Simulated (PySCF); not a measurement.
**C$_{7}$H$_{10}$: density, localisation and related maps**

| atom | x (Å) | y (Å) | z (Å) |
| --- | --- | --- | --- |
| C | 1.4945 | -0.9934 | -0.0324 |
| C | 0.1773 | -0.2448 | -0.0053 |
| C | -0.9816 | -0.9568 | -0.3986 |
| C | -2.3653 | -0.4437 | -0.1693 |
| C | -2.2302 | 0.8431 | 0.6856 |
| C | -1.1684 | 1.5295 | 1.0751 |
| C | 0.1490 | 1.1813 | 0.3847 |
| H | 1.3140 | -1.8787 | -0.6079 |
| H | 2.4148 | -0.4552 | -0.2960 |
| H | 1.6811 | -1.3500 | 1.0150 |
| H | -0.7851 | -1.9142 | -0.9456 |
| H | -3.0180 | -1.1637 | 0.2994 |
| H | -2.7005 | -0.1786 | -1.1605 |
| H | -3.2761 | 0.9300 | 1.1349 |
| H | -1.1437 | 2.4195 | 1.7144 |
| H | 0.8005 | 1.2971 | 1.2608 |
| H | 0.4977 | 1.7635 | -0.3847 |

Geometry: GFN2-xTB, MD frame at 250 fs, 600 K.

All numbers below come from PBE0/pcSseg-1, SCF density, gas phase, non-relativistic (PySCF).

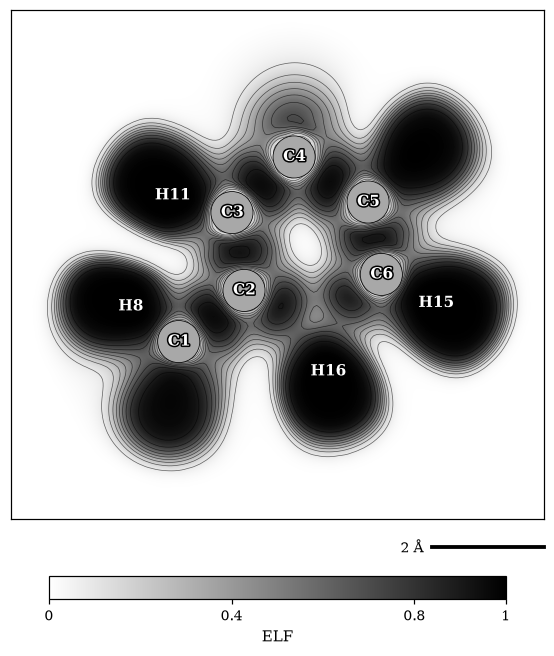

Figure 1. ELF on the plane of atoms C3, C4 and C5. Grey discs cover the atomic cores.

What do the fields say about this system?

Atoms in the plane: C and H.
C–C (1.32 Å): the ELF peaks at about 0.90 between the atoms: a short, multiple covalent bond.
C–C (1.42 Å): the ELF peaks at about 0.90 between the atoms, as expected for localised, covalent bonding.
C–C (1.49 Å): the ELF peaks at about 0.95 between the atoms; a covalent bond.
C–C (1.52 Å): the ELF peaks at about 0.95 between the atoms (a shared electron pair).

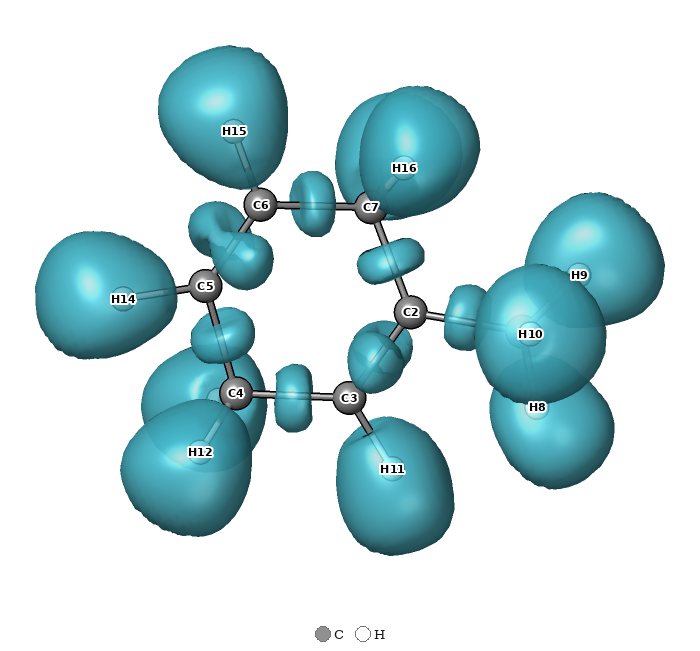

Figure 2. Isosurface of the electron localisation function at 0.8 (cyan), seen at a tilt. Core shells and regions of very low density are left out.

Where are the electrons localised?

At this value the surface marks out seven regions between bonded C–C atoms (shared pairs) and ten regions around hydrogen nuclei. Along the contacts the grid gives the following. C–H (1.03 Å): the ELF climbs to about 1 towards the hydrogen, as it does in any bond to H: an ordinary covalent bond to hydrogen.

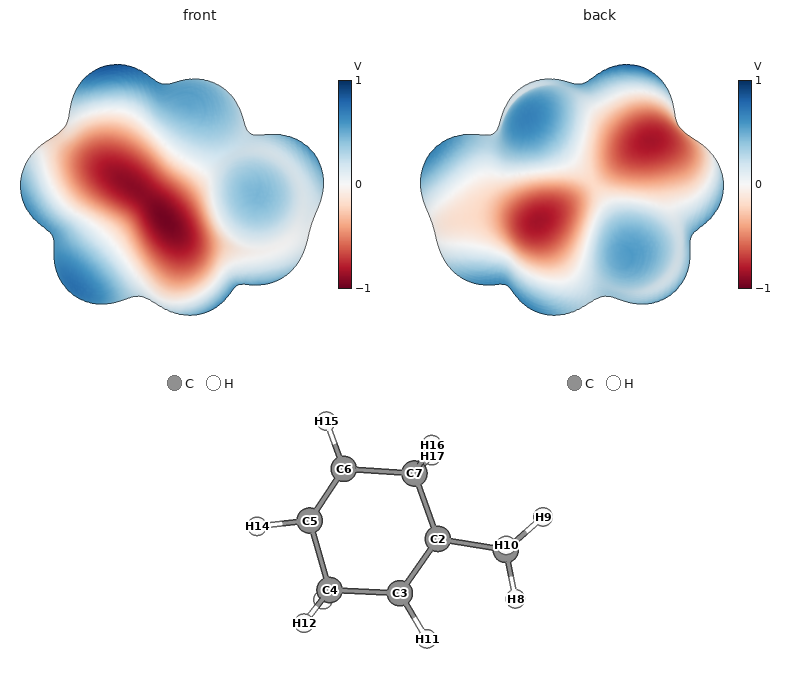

Figure 3. The molecular electrostatic potential painted on the density surface at 0.002 e/bohr³, seen from the front and from behind; red is negative and blue positive. The bare structure is drawn below in the same view.

Which sites attract a positive test charge, and which a negative one?

A positive charge is drawn to the negative regions and a negative charge to the positive ones. The most negative region (about −0.9 V) lies over the π face of C2, C3, C5 and C6, the most positive (about +0.8 V) over H15.

How polar is the molecule by this calculation?

Its dipole moment is 0.23 D.

Run time: the PBE0/pcSseg-1 NMR shielding run behind this (17 atoms in its input) needed 24 s (wall time) on one thread of Arm Neoverse V1, with a peak memory of 0.75 GiB. The host was shared with other jobs.
